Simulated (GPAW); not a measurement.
# 1T-BiSCl monolayer: dipole along the normal against field, fitted and tested on a withheld row

System: 1T-BiSCl monolayer, 1 Cl, 1 Bi and 1 S in the cell. Cell as run: a = 4.063, b = 4.063, c = 19.186 Å, angles 90.0, 90.0, 120.0°, 3 atoms. From the study “Screening of a field by 1T-BiSCl monolayer”.

Method: GPAW, PAW setups; layer in a repeated cell with vacuum, relaxation of atoms and in-plane cell; induced dipole against applied field (GPAW 26.7.0). Settings shared by all rows: cutoff 400 eV. The levels nearest the Fermi level on the mesh lie 1.78 eV apart, so the slab is gapped there: the smearing puts the Fermi level inside the gap, and from either face the ionisation energy is the work function plus 0.95 eV. Both are Kohn-Sham levels on the mesh, and semilocal gaps are too small, so the affinity tends to come out too large and the ionisation energy too small. The relaxation of atoms and cell ran in a fully periodic cell without the dipole layer, so the atoms of this polar layer felt a small spurious field. The layer's cell and atoms come from the relaxation; spin-orbit coupling and temperature are left out.

The table, with one value held back:

```csv
field (V/Å),dipole along the normal (e·Å)
-0.2,-0.0507
-0.1,-0.0140
-0.05,0.0043
0,0.0226
0.05,0.0408
0.1,0.0591
0.2,0.0957
0.3,?
```

Q: What dipole along the normal should the row at field = 0.3 V/Å hold? Fit a suitable law to the other rows.

**Law.** In a weak field the induced dipole is proportional to the field, so the points should lie on a straight line whose intercept is the permanent dipole. In symbols, p = c0 + c1 F, with dipole along the normal in e·Å.

**Fit.** Least squares on 7 rows: the means are -3.9651e-18 for F and 0.0225429 for the value; the sums about the means are Sxx = 0.105 and Sxy = 0.038415. So c1 = Sxy/Sxx = 0.365857 and c0 = 0.0225429 − c1 × (-3.9651e-18) = 0.022543.

```
field (V/Å)  computed       fit  computed − fit
       -0.2   -0.0507  -0.05063        -0.00007
       -0.1   -0.0140  -0.01404         0.00004
      -0.05    0.0043   0.00425         0.00005
          0    0.0226   0.02254         0.00006
       0.05    0.0408   0.04084        -0.00004
        0.1    0.0591   0.05913        -0.00003
        0.2    0.0957   0.09571        -0.00001
```

The slope, 0.366 e Å²/V, is the response of the cell; times 14.40 eV Å it is a polarisability volume α of 5.27 Å³. Over the cell's area of 14.3 Å², 4πα/A = 4.63 Å, which in a slab model is d (1 − 1/ε).

**Prediction.** At field = 0.3 V/Å the law predicts 0.13230 e·Å. The computed value is 0.1322 e·Å, 0.00010 below the prediction (0.1 % of it). The row lies beyond the fitted rows, so this is an extrapolation. The miss is 2.2 times the rms residual of the fit, 0.00005.

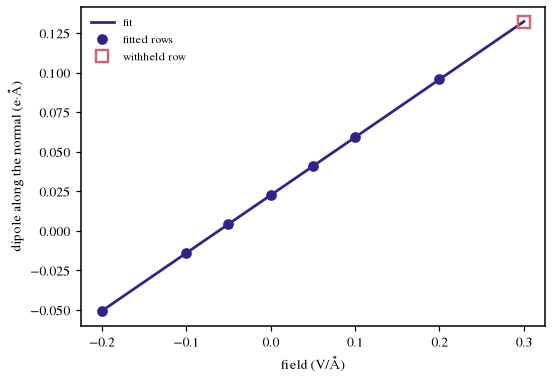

The rows, the fitted law and the withheld row.

Wall times in the study that this comes from, which may hold more runs than are used here (GPAW, whole script, PBE, BiSCl, 3 atoms, k-mesh 9×9, cutoff 400 eV): 8 runs, 21 to 55 s each, on 1 thread of Intel Xeon Platinum 8223CL at 3.00GHz (Skylake/Cascade Lake), shared host.

[Logs are printed without paths, hosts, clocks, repeated set-up lines and the standing remarks that a program may print on its own settings, such as how far it seeks lower states.]

[Hosts, paths, dates, database ids (printed as entryN), source tags and the programs' standing remarks are cut or masked in the printed files.]
